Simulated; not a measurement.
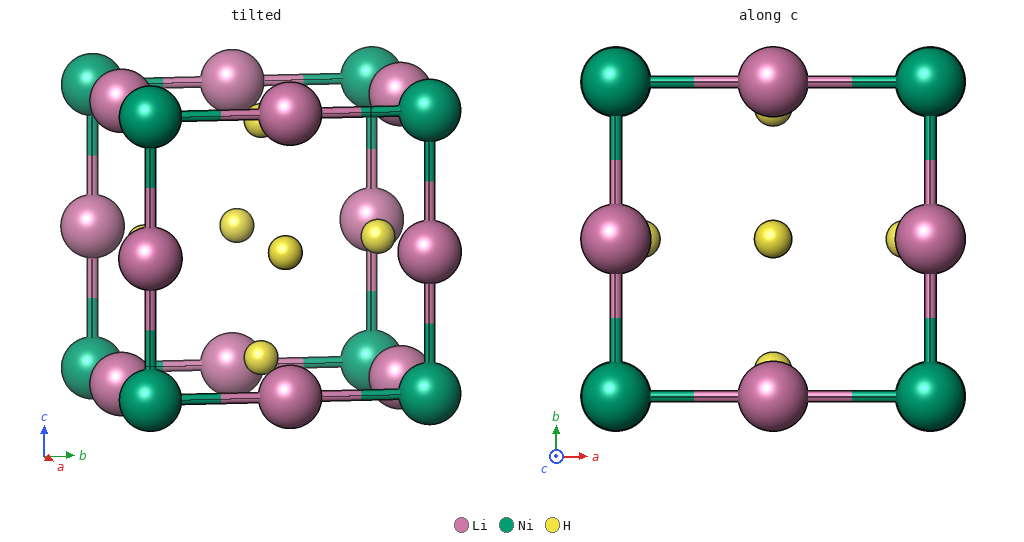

This ball-and-stick model is shown slightly off an axis and along the c axis. The lines enclose the conventional unit cell; boundary atoms appear with their images. Cell: a = 4.87 Å, b = 4.87 Å, c = 4.87 Å, α = 90.00°, β = 90.00°, γ = 90.00°.

Origin of the cell: a random cell made by a generator, so it need not be a real form of the compound. Earlier steps of the study, as a rule a relaxation of our own, may have changed the cell and positions, so they can lie some per cent off the listed ones. It was run through an electronic-structure code as a DFT input.

Question: Notes on the structure:

Answer: Formula: Li₃NiH₆. It is primitive cubic, space group Pm-3m (No. 221). The cell comprises 1 formula unit: 3 Li, 1 Ni, 6 H. Taking every contact within bonding distance, one finds Li 2, Ni 6 and H 1.

Electronic-structure method: unnamed code, DFT PBE, scalar-relativistic, plane waves, PAW. Parameters: wavefunction cutoff 420 eV, the zone sampled with 8×8×8 points, Gaussian smearing of 0.1 eV, no spin polarisation (a spin-restricted run, not always the ground state).

Question: Metal or not?

Answer: A metal: bands cross the Fermi level.

Question: What are the atomic charges by Bader's partition?

Answer: Li +0.85 e; Ni -1.79 e; H -0.13 e.

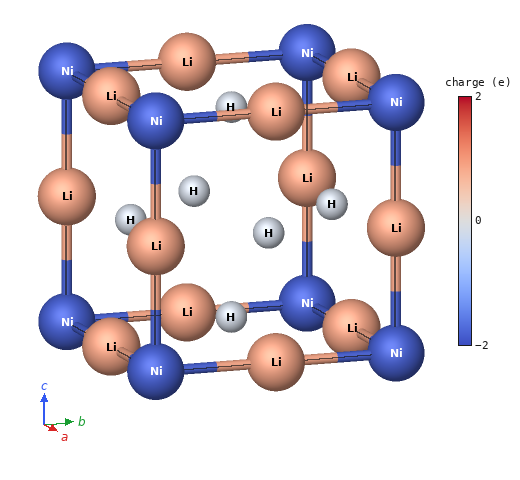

The atoms coloured by those charges. The run's cell of 10 atoms is drawn.

Question: Has the structure come to rest?

Answer: Yes. The largest force is 0.01 eV/Å. The pressure is 0.0 GPa, close to zero.

Timing: the PBE single point behind this (10 atoms in its input) took 89 s on one thread of Intel Xeon 6975P-C (Granite Rapids), with a peak memory of 0.5 GiB. Launch command: `dft run input.yaml --threads 1 --pin off --max-ram 2560MiB --backend cpu --events-out ev --progress --plain --runs-dir out`. The host was shared with other jobs. The program was a development build.
